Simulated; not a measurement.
# Layer-resolved density of states of Mo(210)

The density of states of Mo(210), projected onto the atoms of each layer (PBE, 20 × 10 k-points in the plane). Symbols along the top name the layers, the dashed line is the Fermi level. The brightest or darkest 1 % of values share one colour.

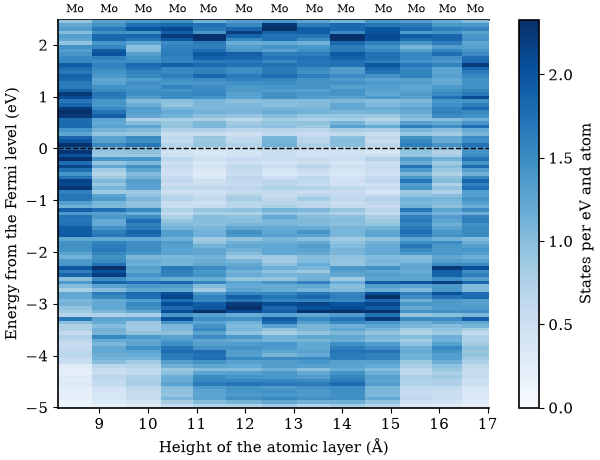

Within 1 eV of the Fermi level the lowest layer holds 1.94 states per eV and atom, the topmost 1.51 and the middle one 0.78. Near the lower face the layers keep the bulk's spacing, near the upper one they are relaxed. Only some of the empty bands were computed, so the map stops below the last of them and may lack states near its top.

Run time: 1.8 min on 4 threads of AMD EPYC 9R45 (Zen 5), shared host (SCF and DOS, PBE, Mo, 13 atoms, k-mesh 20×10×1, cutoff 420 eV).
